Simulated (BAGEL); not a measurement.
# CH4NOSi (SMILES [N]=CO[SiH3]): UHF/STO-3G (density fitting with qzvpp-jkfit)

Aim: the vertical doublet–quartet gap of CH4NOSi at UHF/STO-3G (density fitting with qzvpp-jkfit), from 2 runs. 

Program for the calculation: BAGEL 1.2.2.

## Step 1: The system as given

The species is CH4NOSi (8 atoms), meant as a doublet with charge 0. SMILES: `[N]=CO[SiH3]`. Geometry: relaxed at GFN2-xTB.

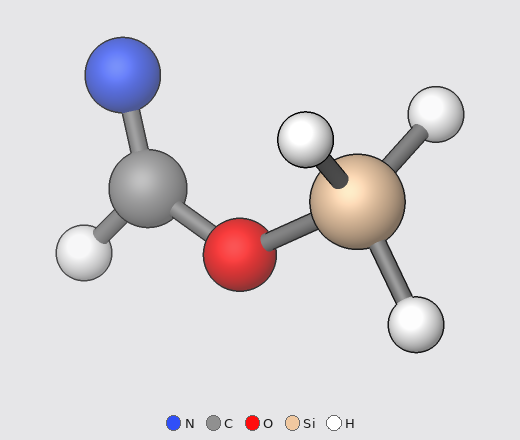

Viewed from a chosen angle; nitrogen blue, carbon grey, oxygen red, silicon light orange, hydrogen white.

## Step 2: The energy at UHF/STO-3G (density fitting with qzvpp-jkfit)

Contents of hf.json:

```json
{ "bagel": [

{
  "title": "molecule",
  "basis": "sto-3g",
  "df_basis": "qzvpp-jkfit",
  "angstrom": true,
  "geometry": [
    { "atom": "N", "xyz": [       1.604470,      -0.291140,       1.358940 ] },
    { "atom": "C", "xyz": [       1.433900,       0.256450,       0.277920 ] },
    { "atom": "O", "xyz": [       0.372520,       0.385790,      -0.504430 ] },
    { "atom": "Si", "xyz": [      -1.157440,      -0.189330,      -0.256180 ] },
    { "atom": "H", "xyz": [       2.312580,       0.758700,      -0.180860 ] },
    { "atom": "H", "xyz": [      -1.738160,       0.331380,      -1.485460 ] },
    { "atom": "H", "xyz": [      -1.122820,      -1.645320,      -0.173600 ] },
    { "atom": "H", "xyz": [      -1.705060,       0.393470,       0.963670 ] }
  ]
},

{ "title": "uhf", "nopen": 1 },

{ "title": "print", "file": "orbitals.molden", "orbitals": true }

]}
```

The run is started by

```sh
BAGEL_NUM_THREADS=1 BAGEL hf.json > hf.out
```

The log of the run:

```text
* using 1 threads per process

  ===============================================================
  ===============================================================

  *** Geometry ***

  { "atom" : "N", "xyz" : [      3.032009,     -0.550175,      2.568024 ] },
  { "atom" : "C", "xyz" : [      2.709678,      0.484620,      0.525193 ] },
  { "atom" : "O", "xyz" : [      0.703961,      0.729037,     -0.953235 ] },
  { "atom" : "Si", "xyz" : [     -2.187245,     -0.357782,     -0.484110 ] },
  { "atom" : "H", "xyz" : [      4.370143,      1.433735,     -0.341776 ] },
  { "atom" : "H", "xyz" : [     -3.284646,      0.626217,     -2.807113 ] },
  { "atom" : "H", "xyz" : [     -2.121822,     -3.109204,     -0.328056 ] },
  { "atom" : "H", "xyz" : [     -3.222096,      0.743551,      1.821072 ] },

  Number of auxiliary basis functions:      429

  Since a DF basis is specified, we compute 2- and 3-index integrals:
    o Being stored without compression. Storage requirement is 0.003 GB

  Number of basis functions:       28
  Number of electrons      :       39

    * METHOD: MOLECULE                             0.13

  *** Open-shell HF ***

  === Nuclear Repulsion ===
   154.8164379260

      * DIIS with orbital gradients will be used.

  === UHF iteration (sto-3g) ===
      0       -452.75836447          0.04266878           0.03
      1       -452.84995442          0.01791970           0.03
      2       -452.86650306          0.00898871           0.03
      3       -452.87141358          0.00134570           0.03
      4       -452.87258987          0.00062400           0.03
      5       -452.87343087          0.00032142           0.03
      6       -452.87481225          0.00014024           0.03
      7       -452.87576540          0.00008422           0.03
      8       -452.87642583          0.00007171           0.03
      9       -452.87671906          0.00006739           0.03
     10       -452.87733734          0.00005661           0.03
     11       -452.87745082          0.00003382           0.03
     12       -452.87748300          0.00002903           0.03
     13       -452.87760054          0.00001239           0.03
     14       -452.87760114          0.00000299           0.03
     15       -452.87760113          0.00000107           0.03
     16       -452.87760114          0.00000073           0.03
     17       -452.87760114          0.00000041           0.03
     18       -452.87760113          0.00000033           0.03
     19       -452.87760114          0.00000030           0.03
     20       -452.87760114          0.00000006           0.02
     21       -452.87760114          0.00000003           0.03
     22       -452.87760114          0.00000001           0.03
    * SCF iteration converged.

    * S^2 (UHF) is 0.9590

    * Permanent dipole moment:
           (    0.709907,    -0.043240,     0.448525) a.u.

    * METHOD: UHF                                  0.67

    * METHOD: PRINT                                0.00

  ===============================================================
```

Run time: 0.92 s. Hardware: 1 thread of Arm Neoverse V1, shared host.

## Step 3: The quartet at the same level

Contents of input.json:

```json
{ "bagel" : [

{
  "title" : "molecule",
  "basis" : "sto-3g",
  "df_basis" : "qzvpp-jkfit",
  "angstrom" : true,
  "geometry" : [
    { "atom" : "N", "xyz" : [    1.604470,   -0.291140,    1.358940 ] },
    { "atom" : "C", "xyz" : [    1.433900,    0.256450,    0.277920 ] },
    { "atom" : "O", "xyz" : [    0.372520,    0.385790,   -0.504430 ] },
    { "atom" : "Si", "xyz" : [   -1.157440,   -0.189330,   -0.256180 ] },
    { "atom" : "H", "xyz" : [    2.312580,    0.758700,   -0.180860 ] },
    { "atom" : "H", "xyz" : [   -1.738160,    0.331380,   -1.485460 ] },
    { "atom" : "H", "xyz" : [   -1.122820,   -1.645320,   -0.173600 ] },
    { "atom" : "H", "xyz" : [   -1.705060,    0.393470,    0.963670 ] }
  ]
},
{
  "title" : "uhf",
  "nopen" : 3
},
{
  "title" : "print",
  "file" : "orbitals.molden",
  "orbitals" : true
}

]}
```

The run is started by

```sh
BAGEL_NUM_THREADS=1 BAGEL input.json > input.out
```

The log of the run:

```text
* using 1 threads per process

  ===============================================================
  ===============================================================

  *** Geometry ***

  { "atom" : "N", "xyz" : [      3.032009,     -0.550175,      2.568024 ] },
  { "atom" : "C", "xyz" : [      2.709678,      0.484620,      0.525193 ] },
  { "atom" : "O", "xyz" : [      0.703961,      0.729037,     -0.953235 ] },
  { "atom" : "Si", "xyz" : [     -2.187245,     -0.357782,     -0.484110 ] },
  { "atom" : "H", "xyz" : [      4.370143,      1.433735,     -0.341776 ] },
  { "atom" : "H", "xyz" : [     -3.284646,      0.626217,     -2.807113 ] },
  { "atom" : "H", "xyz" : [     -2.121822,     -3.109204,     -0.328056 ] },
  { "atom" : "H", "xyz" : [     -3.222096,      0.743551,      1.821072 ] },

  Number of auxiliary basis functions:      429

  Since a DF basis is specified, we compute 2- and 3-index integrals:
    o Being stored without compression. Storage requirement is 0.003 GB

  Number of basis functions:       28
  Number of electrons      :       39

    * METHOD: MOLECULE                             0.13

  *** Open-shell HF ***

  === Nuclear Repulsion ===
   154.8164379260

      * DIIS with orbital gradients will be used.

  === UHF iteration (sto-3g) ===
      0       -452.60784114          0.02842091           0.03
      1       -452.69637419          0.00767905           0.03
      2       -452.70582055          0.00310722           0.03
      3       -452.70818201          0.00175642           0.03
      4       -452.70886091          0.00120188           0.03
      5       -452.70957858          0.00070879           0.03
      6       -452.70985569          0.00011598           0.03
      7       -452.70986126          0.00004587           0.03
      8       -452.70986269          0.00002357           0.03
      9       -452.70986324          0.00001250           0.03
     10       -452.70986331          0.00000516           0.03
     11       -452.70986333          0.00000197           0.03
     12       -452.70986334          0.00000065           0.03
     13       -452.70986334          0.00000032           0.03
     14       -452.70986334          0.00000021           0.03
     15       -452.70986334          0.00000011           0.03
     16       -452.70986334          0.00000003           0.03
     17       -452.70986334          0.00000002           0.03
     18       -452.70986334          0.00000001           0.03
     19       -452.70986334          0.00000001           0.03
    * SCF iteration converged.

    * S^2 (UHF) is 3.7577

    * Permanent dipole moment:
           (    0.862242,     0.055475,     0.348325) a.u.

    * METHOD: UHF                                  0.62

    * METHOD: PRINT                                0.00

  ===============================================================
```

Wall time 0.87 s (1 thread of Arm Neoverse V1, shared host).

## Step 4: What came out

Level: UHF/STO-3G (density fitting with qzvpp-jkfit).

| quantity | value |
| --- | --- |
| doublet: total energy | -452.87760 Eh |
| doublet: dipole moment | 2.14 D |
| doublet: ⟨S²⟩ | 0.959 |
| quartet: total energy | -452.70986 Eh |
| quartet: dipole moment | 2.37 D |
| quartet: ⟨S²⟩ | 3.758 |
| vertical energy of the quartet above the doublet | 4.564 eV |

At this shape the quartet lies 4.56 eV (105 kcal/mol) above the doublet. In a minimal basis such a difference can be off by several eV, whatever the method. ⟨S²⟩ (doublet) is 0.96 where a pure doublet has 0.75: the reference is spin-contaminated.
